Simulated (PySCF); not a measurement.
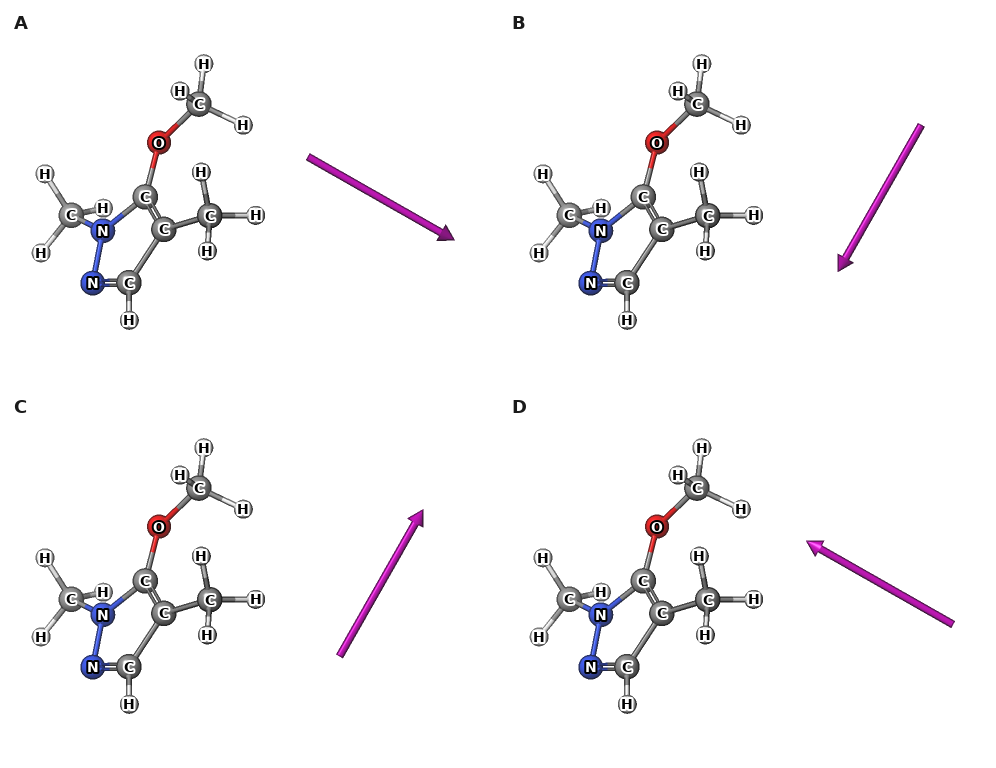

The same molecule four times, each with an arrow. The computed structure is the end point of a GFN2-xTB optimisation. No frequency run is at hand to confirm it as a minimum. Level of theory: PBE0/pcSseg-1, gas phase (PySCF 2.14.0).

**Which arrow points along the dipole moment, from the negative to the positive end?**

C. The dipole moment is 3.15 D.

The PBE0/pcSseg-1 NMR shielding run behind this (19 atoms in its input) took 35 s of wall time on one thread of Arm Neoverse V1, with a peak memory of 0.88 GiB. The host was shared with other jobs, which can slow a run.
